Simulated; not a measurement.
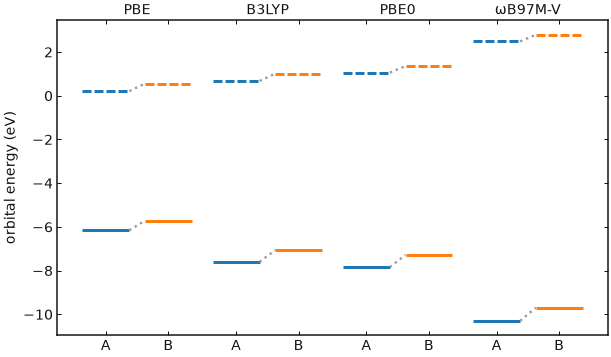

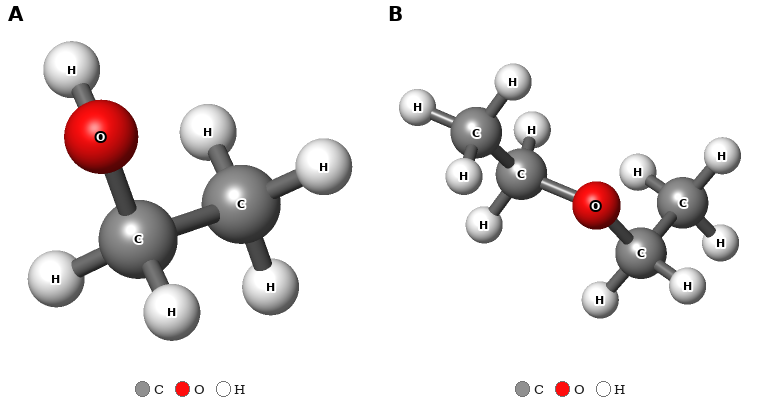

One change: A, C₂H₆O (SMILES CCO), becomes B, C₄H₁₀O (SMILES CCOCC). H on O is replaced by C₂H₅. HOMO (solid) and LUMO (dashed) computed in def2-TZVPP at PBE0-D4/def2-TZVP geometries, both minima by their frequencies, gas phase. Empty levels above zero depend strongly on the basis.

What does the change do to HOMO and LUMO?

PBE: the HOMO rises by 0.44 eV, the LUMO rises by 0.34 eV, and the separation goes from 6.37 to 6.27 eV. B3LYP: the HOMO rises by 0.54 eV, the LUMO rises by 0.33 eV, and the separation goes from 8.28 to 8.07 eV. PBE0: the HOMO rises by 0.56 eV, the LUMO rises by 0.30 eV, and the separation goes from 8.90 to 8.64 eV. ωB97M-V: the HOMO rises by 0.60 eV, the LUMO rises by 0.30 eV, and the separation goes from 12.78 to 12.49 eV.

Do the functionals agree on the effect?

They agree on the direction for both levels; the HOMO shift lies between 0.44 and 0.60 eV and the LUMO shift between 0.30 and 0.34 eV, while the separations themselves differ by up to 6.4 eV between functionals.

Known limits of this run: one conformer of each flexible molecule.
